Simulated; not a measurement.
Db²⁺ (Z = 105, 103 electrons) in the configuration [Rn] 5f14 6d2 7s1 (high spin). It is put inside a hard spherical wall of varying radius. Theory: scalar-relativistic Kohn-Sham, LDA (Slater exchange, VWN5 correlation), spin-polarised, spherical densities, point nucleus (computed with the in-house radial solver). Wanted, and plotted below: the pressure on the wall (left axis) and the energy above the free species (right axis).

The pressure grows from 0.0095 GPa at 8 bohr through 6.5 GPa at 5 bohr to 210000 GPa at 1.5 bohr, and the energy above the free species from 0.00347 eV through 1.08 eV to 1695 eV. The pressure is −dE/dV with V = 4πR³/3.

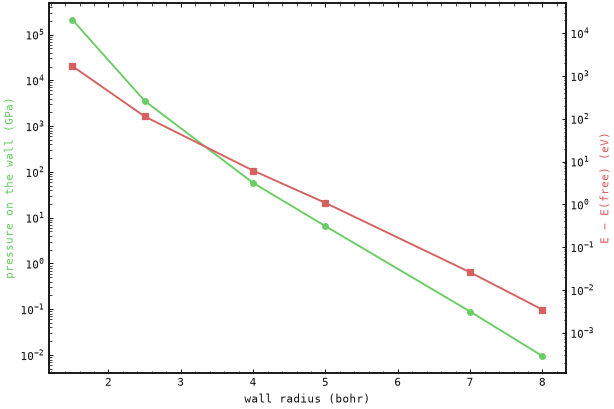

Time and hardware: 11 timed runs behind this took 0.27 to 0.33 s of wall time each (median 0.32 s), on one thread (processor not recorded).
